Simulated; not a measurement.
## Single-point calculation, with input and output: C₆H₁₆Sn

The run: single-point calculation of C₆H₁₆Sn, SMILES C[CH](C)[SnH2][CH](C)C. Method and program: RKS B3LYP-D3/def2-SVPD.

The geometry comes from this level: PBE0-D4/def2-TZVP.

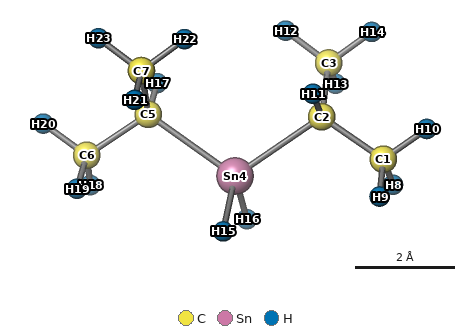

*The input geometry (ball-and-stick view, seen on its broad side; atoms are numbered from 1 in the order of the input). Sticks mark near contacts.*

Bond lengths as drawn: C–C 1.52 Å, C–H 1.09 to 1.10 Å, C–Sn 2.17 Å and H–Sn 1.72 Å.

Input file
```yaml
crystal:
  periodic: [false, false, false]
  atoms:
    - {symbol: C, position_ang: [0.248406, -3.094112, -0.358375]}
    - {symbol: C, position_ang: [0.656685, -1.629410, -0.319555]}
    - {symbol: C, position_ang: [1.249975, -1.173225, -1.644506]}
    - {symbol: Sn, position_ang: [-1.005989, -0.361396, 0.244991]}
    - {symbol: C, position_ang: [-0.410921, 1.721121, 0.255453]}
    - {symbol: C, position_ang: [-1.559543, 2.623602, 0.679418]}
    - {symbol: C, position_ang: [0.817097, 1.920711, 1.131664]}
    - {symbol: H, position_ang: [-0.527869, -3.272911, -1.108896]}
    - {symbol: H, position_ang: [-0.137206, -3.441340, 0.603605]}
    - {symbol: H, position_ang: [1.102316, -3.730775, -0.620641]}
    - {symbol: H, position_ang: [1.403748, -1.491271, 0.469801]}
    - {symbol: H, position_ang: [1.592572, -0.135316, -1.611610]}
    - {symbol: H, position_ang: [0.521953, -1.254289, -2.458022]}
    - {symbol: H, position_ang: [2.110805, -1.793665, -1.921819]}
    - {symbol: H, position_ang: [-1.565675, -0.782861, 1.815311]}
    - {symbol: H, position_ang: [-2.289957, -0.605154, -0.872497]}
    - {symbol: H, position_ang: [-0.146518, 1.949288, -0.782955]}
    - {symbol: H, position_ang: [-2.430105, 2.518779, 0.026884]}
    - {symbol: H, position_ang: [-1.884643, 2.403541, 1.701054]}
    - {symbol: H, position_ang: [-1.256430, 3.677622, 0.658174]}
    - {symbol: H, position_ang: [0.610179, 1.663153, 2.175335]}
    - {symbol: H, position_ang: [1.664972, 1.312632, 0.804474]}
    - {symbol: H, position_ang: [1.140947, 2.968477, 1.118313]}
basis:
  gaussian: {orbitals: def2-SVPD}
hamiltonian: {xc: {name: B3LYP-D3}}
```

Hardware: 4 CPU threads, shared host.

Launched with:
```bash
dft run in.yaml --threads 4 --pin off --events-out ev --progress --plain --max-ram 66560MiB --backend cuda --devices 0, --max-vram 37GiB
```

Output
```
Error: YAML parse error: error: line 29 column 19: hamiltonian.xc: no functional is named "B3LYP-D3"; the names, which are not case-sensitive, are SVWN5, SPW92, PBE, PBE0, PBEsol, revPBE, revPBE0, RPBE, rPW86-PBE, HSE06, wPBEh, LC-wPBE, HISS, HF, BLYP, B3LYP, B3LYP5, BHLYP, CAM-B3LYP, r2SCAN, r2SCANh, r2SCAN0, r2SCAN50, B97, wB97, wB97X, wB97X-V, B97M-V, wB97M-V, B2PLYP, B2GP-PLYP, PBE0-DH, PBE-QIDH
  --> <input>:29:19
   |
27 | basis:
28 |   gaussian: {orbitals: def2-SVPD}
29 | hamiltonian: {xc: {name: B3LYP-D3}}
   |                   ^ hamiltonian.xc: no functional is named "B3LYP-D3"; the names, which are not case-sensitive, are SVWN5, SPW92, PBE, PBE0, PBEsol, revPBE, revPBE0, RPBE, rPW86-PBE, HSE06, wPBEh, LC-wPBE, HISS, HF, BLYP, B3LYP, B3LYP5, BHLYP, CAM-B3LYP, r2SCAN, r2SCANh, r2SCAN0, r2SCAN50, B97, wB97, wB97X, wB97X-V, B97M-V, wB97M-V, B2PLYP, B2GP-PLYP, PBE0-DH, PBE-QIDH
```

Outcome

- outcome: refused by the program

Diagnosis

The input was spoiled on purpose: method. The program refused the input: “YAML parse error: error: line 29 column 19: hamiltonian.xc: no functional is named "B3LYP-D3" …”

The run behind this (23 atoms in its input) lasted 0.05 s of wall time on one NVIDIA H100 GPU, with 4 threads of AMD EPYC 7R13. The machine and GPU were shared, and the program was a development build.
